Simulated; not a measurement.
# Distances in amorphous HgSe₀.₂₄S₀.₇₆

Amorphous HgSe₀.₂₄S₀.₇₆ at 7.67 g/cm³. The cell comes from a melt at 2500 K, run with the Stillinger–Weber potential of Zhou and co-workers (2013) and cooled to 500 K at 10 K/ps, and the energy was minimised. g(r) compares the number of pairs at each distance with that of a uniform spread of atoms; distances are smeared by 0.05 Å. Other pairs aren't drawn.

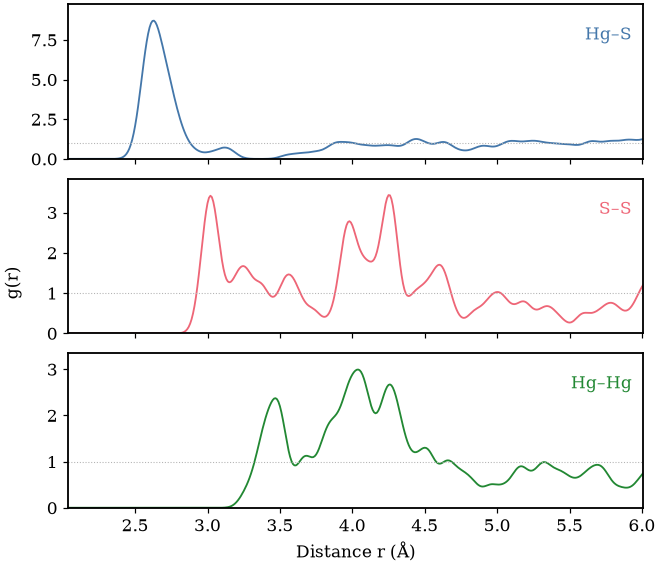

The Hg–S bonds average 2.71 Å, with a spread of 0.15 Å. Any cutoff between 3.18 and 3.53 Å counts the same neighbours: 2.91 for each Hg atom on average. Its Se neighbours aren't counted here. The curves end at 6.0 Å, half the width of the periodic box.

Unless a measurement is named, the values are calculated.

Cost of the run (SCF, PBE, Hg33Se8S25, 66 atoms, k-mesh 1×1×1, cutoff 420 eV): 32 s of wall time on 4 threads of Arm Neoverse V2, shared host.
